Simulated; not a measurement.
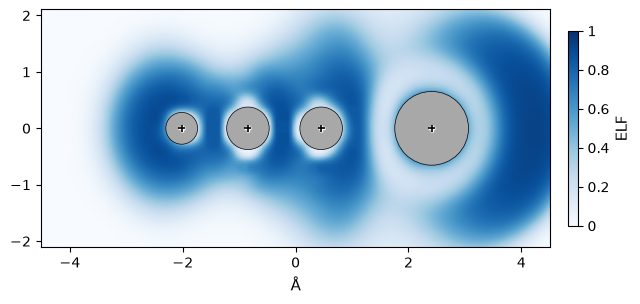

The ELF on a plane through atoms (crosses mark nuclei in the plane; grey discs cover the cores).

The calculation used an electronic-structure code, isolated molecule in a Gaussian basis; Kohn-Sham density functional theory, functional PBE0.

Candidates:
A. C2OSn (SMILES O=C=[C]=[Sn])
B. CHBP (SMILES B=C=[P]) (doublet)
C. C2LiOS (SMILES [Li][O][C+]=C=S) (charge +1, triplet)

Q: Which system is this?

A: Candidate A: C2OSn on a plane that holds the molecular axis, which holds C, O and Sn. C–O (1.17 Å): the ELF peaks at about 0.85 between the atoms; a multiple bond. C–C (1.30 Å): the ELF peaks at about 0.85 between the atoms; a short, multiple covalent bond.

Timing: 3 timed runs behind this (inputs of 4 to 5 atoms) took 6 to 13 s of wall time each, on one thread of Arm Neoverse V1. The hosts were shared, so the times are rough. The program was a development build.
